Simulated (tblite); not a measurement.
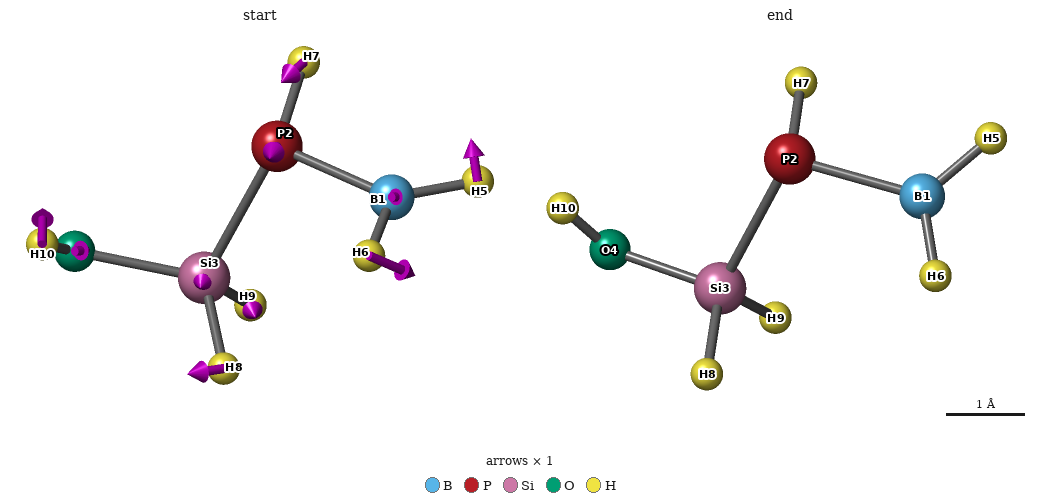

The structure of BSiPH6O before (left) and after (right) a relaxation, at one scale. The purple arrows give the displacements, at their true length.

Style: ball-and-stick. Shown at a tilt.

These are results of GFN2-xTB geometry optimisation, gas phase in tblite, not measurements. 

Q: Summarise the run.

A: After 92 geometry steps the energy has fallen by 0.650 eV. H6 moves most after the best rigid fit: 0.84 Å. Largest moves by element: H 0.84 Å, P 0.46 Å, O 0.33 Å, Si 0.28 Å, B 0.23 Å. Near-neighbour distances that change, for instance: B1–P2 1.913 → 1.821 Å, Si3–O4 1.707 → 1.620 Å, P2–H7 1.446 → 1.379 Å, P2–Si3 2.178 → 2.232 Å. Bond angles that change, for instance: Si3–P2–H7 113.8° → 102.0°, O4–Si3–H9 113.2° → 101.5°, Si3–O4–H10 112.4° → 122.5°. Among other motions, groups turn about Si3–O4 by about 25°.

The GFN2-xTB geometry optimisation behind this (10 atoms in its input) took 0.38 s (wall time) on one thread of Arm Neoverse V1, with a peak memory of 0.18 GiB. The host was shared, so the time is rough.
